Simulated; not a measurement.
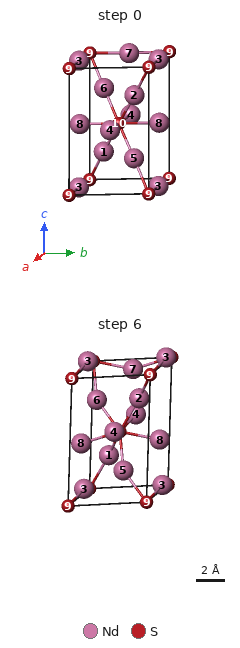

The structure of a crystal of Nd4S (a generated structure, set up in P1) (coarse preliminary run) before (top) and after (bottom) a relaxation, at one scale.

A ball-and-stick model of the cell of the calculation, seen slightly off an axis.

These are results of an electronic-structure code, DFT PBE, scalar-relativistic, plane waves, PAW; 4f electrons in the core of a trivalent norm-conserving potential, not measurements. Set-up: plane-wave cutoff 660 eV; k-point mesh 4 × 4 × 2; occupations gaussian; smearing width 0.2 eV; no spin polarisation; cell and atoms relaxed; force threshold 0.025 eV/Å; at most 60 steps.

Question: What changed between the two?

Answer: The run was cut off at its time limit before the relaxation converged, so the last structure is only a point on the way. The largest move relative to the cell is that of Nd5, 0.80 Å roughly along [1 −3 −1]. By element the largest moves are Nd 0.80 Å, S 0.06 Å. Cell: a 5.914 → 5.826 Å (−1.5 %), b 5.891 → 5.816 Å (−1.3 %), c 9.529 → 9.554 Å (+0.3 %), α 89.9° → 86.5°, β 90.4° → 93.6°, γ 109.7° → 111.5°. Volume −3.9 %. Some distances before and after: Nd3–Nd5 4.831 → 3.449 Å, Nd1–Nd5 4.848 → 3.485 Å, Nd1–Nd8 4.815 → 3.460 Å, Nd2–Nd6 4.777 → 3.480 Å. Bond angles that change, for instance: S9–Nd3–S9 178.4° → 150.4°, S9–Nd2–S10 177.2° → 149.6°, S10–Nd8–S10 175.5° → 150.3°. The space group stays P1 (No. 1). Over 6 geometry steps the energy falls by 339 meV per atom. The largest force component goes from 0.49 to 0.045 eV/Å. The pressure goes from 0.47 to 0.27 GPa. Cost: 9.6 min on 1 thread of Arm Neoverse V1 (shared host), peak memory 0.84 GiB.
